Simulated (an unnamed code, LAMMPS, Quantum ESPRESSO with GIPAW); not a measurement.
# What 29Si, 11B and 7Li NMR sees in a model borosilicate glass

The model is a borosilicate glass of 29 atoms, Si3B2Li10O14, relaxed by DFT.

```xyz
29
Lattice="6.6614 0.0000 0.0000 0.0000 6.6614 0.0000 0.0000 0.0000 6.6614" Properties=species:S:1:pos:R:3 pbc="T T T"
Si    0.4963    2.2654    2.0433
Si    2.5487    3.7894   -0.0375
Si    4.9550    6.3564    4.5397
B     4.3418    2.0959    1.1818
B     2.8104    0.1836    6.4088
Li    1.2728    6.3116    1.2926
Li    6.8433    4.2070    4.9493
Li    4.5453    5.7043    1.0788
Li    6.3055    0.6582    6.3615
Li    0.7658    2.0159    4.6444
Li    5.1201    3.8933    2.9367
Li    1.5034    6.5826    4.4476
Li    4.1826    2.1565    4.9758
Li    3.2541    0.7759    2.6570
Li    2.4236    3.5326    3.1833
O     2.7281    5.3686    0.4160
O     3.7365    0.7610    0.7660
O     3.3735    0.1275    5.0180
O     1.4783    0.6276    6.2724
O     0.2007    3.3452    3.2323
O     2.0210    3.6280    5.1006
O     3.9117    2.5481    2.4837
O     5.7260    1.1355    4.6460
O     5.6775    5.4234    5.6718
O     1.2920    0.9624    2.7032
O     4.7137    5.7162    3.0561
O     4.0224    3.0568    0.0775
O     1.4821    3.2003    1.0656
O     5.8536    1.8249    1.1461
```

Atoms are numbered through the whole cell, in this order.

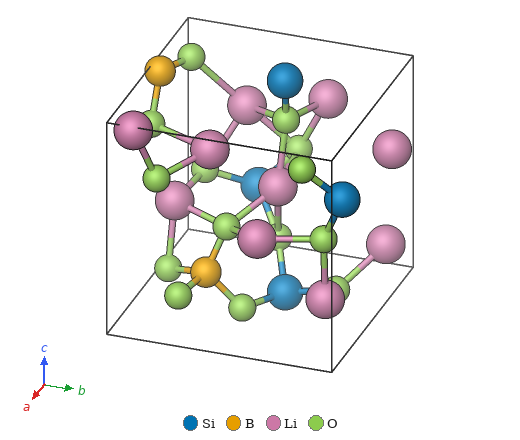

The relaxed model (silicon blue, boron orange, lithium pink, oxygen green). Bonds to atoms that aren't drawn are left out. Some periodic images of atoms are drawn too.

```
atom  surroundings         further  mean bond (Å)  bridge angle (°)
 Si1            Q2  next 1 B, 1 Si          1.653               152
 Si2            Q3  next 2 B, 1 Si          1.642               143
 Si3            Q1        next 1 B          1.654               128
  B4          B[4]  next 1 B, 2 Si          1.500               133
  B5          B[4]  next 1 B, 2 Si          1.507               136
 Li6         Li[3]               -          1.942                 -
 Li7         Li[3]               -          1.896                 -
 Li8         Li[4]               -          2.062                 -
 Li9         Li[4]               -          1.934                 -
Li10         Li[5]               -          2.111                 -
Li11         Li[3]               -          1.862                 -
Li12         Li[3]               -          1.988                 -
Li13         Li[4]               -          2.147                 -
Li14         Li[5]               -          2.113                 -
Li15         Li[4]               -          2.113                 -
```

**Question.** What NMR parameters does DFT with PBE give for these sites (GIPAW shieldings, PAW field gradients)?

Shifts follow from reference lines fitted to measured solids with this functional and these files. 29Si: δ = (307.4 − σ) / 1.249, zero at TMS, fitted to 10 measured sites in Al2Si2O5(OH)4, Al2SiO5, BaSiO3, Li2Si2O5, LiAlSi2O6, Mg3Si4O10(OH)2, SiO2, SrLi2SiO4 and Zn4Si2O7(OH)2·H2O, with a scatter of 1.5 ppm (standard error over the points kept); 11B: δ = (94.1 − σ) / 0.982, zero at BF3·OEt2, fitted to 4 measured sites in BN, Ca(BH4)2, CaB2Si2O8 and Na2Al2B2O7, with a scatter of 0.18 ppm (standard error over the points kept); 7Li: δ = (88.01 − σ), zero at aqueous Li+, fitted to 7 measured sites in Li2CO3, Li2O, Li2S, Li2Si2O5, Li3PO4, LiF and SrLi2SiO4, with a scatter of 0.55 ppm (standard error over the points kept). Those crystals were relaxed in atoms and cell by the unnamed code on the PAW set used for this model (soft_2). The σ that goes into the lines is σ_iso plus the shape term of a spherical sample, 7.6 ppm here. The silicon line rests on four-coordinate oxides alone. NaBH4 (an ordered model of a disordered phase, 8 ppm off the line) was left out of the boron fit.

σ_iso holds no macroscopic shape term. C_Q is for 11B and 7Li.

```
atom  σ_iso (ppm)  span (ppm)  δ_iso (ppm)  C_Q (MHz)   η_Q
 Si1        409.8        71.8        -88.1          -     -
 Si2        415.6        66.3        -92.7          -     -
 Si3        387.8       102.7        -70.5          -     -
  B4         87.8        23.8         -1.3      -0.87  0.23
  B5         85.4        29.7          1.2      -1.17  0.92
 Li6        80.08        11.5         0.37     -0.314  0.95
 Li7        79.61        20.7         0.84      0.444  0.97
 Li8        81.27         7.9        -0.82      0.148  0.56
 Li9        79.19        10.3         1.25     -0.178  0.44
Li10        80.53         9.0        -0.08     -0.362  0.57
Li11        78.90        16.3         1.55     -0.516  0.24
Li12        80.62        10.0        -0.17     -0.295  0.78
Li13        80.84        12.1        -0.39      0.270  0.70
Li14        80.32         5.0         0.13     -0.114  0.75
Li15        81.00        12.9        -0.55      0.388  0.75
```

The mean 29Si shift falls with the number of bridging anions, by 5 to 18 ppm per bridge from Q1 to Q3, the order on which Qn assignments rest, though with so few atoms angles weigh in as well. The 7Li shift falls as the mean bond lengthens (correlation -0.82 over 10 atoms). The shares of structural units belong to this one small cell, cooled at 50 K/ps, and are not those of a real glass; strain and the lack of motion tend to raise C_Q of tetrahedral and modifier sites. Four-coordinate boron with a non-bridging oxygen, which this model holds, is rare in real glasses and comes from the quench potential. The cell's shape was held, which leaves principal stresses that differ by up to 5.6 GPa. The response used a single k-point, (¼, ¼, ¼). In tests on three oxide cells of about 25 atoms that left errors of 1 to 3.5 ppm on Si and Al, under 1 ppm on B, Li and H and 5 to 12 ppm on O (r.m.s., against a shifted 2×2×2 mesh); other nuclei were not tested. Spans missed by up to 10 ppm on Si and Al and by tens of ppm on O, so none are given for anions.

Wall times in the study that this comes from, which may hold more runs than are used here (PBE, Li10Si3B2O14, 29 atoms, k-mesh 1×1×1, cutoff 50 Ry), all on 4 MPI ranks of Arm Neoverse V2, shared host:

| program | run | wall time |
| --- | --- | --- |
| Quantum ESPRESSO's pw.x | SCF | 48 s |
| Quantum ESPRESSO's gipaw.x | NMR shieldings | 5.4 min |

Each time is that of one step. Some steps read the files of earlier runs, which need not all be listed here.

[Logs are printed without paths, hosts, clocks, repeated set-up lines and the standing remarks that a program may print on its own settings, such as how far it seeks lower states.]

[Hosts, paths, dates, database ids (printed as entryN), source tags and the programs' standing remarks are cut or masked in the printed files.]

[Where a shifted k mesh is named, it is that of the shielding runs; field gradients and relaxations by the unnamed code can have run on the unshifted mesh.]

[This study's Quantum ESPRESSO runs used a patched development version (8.0dev).]
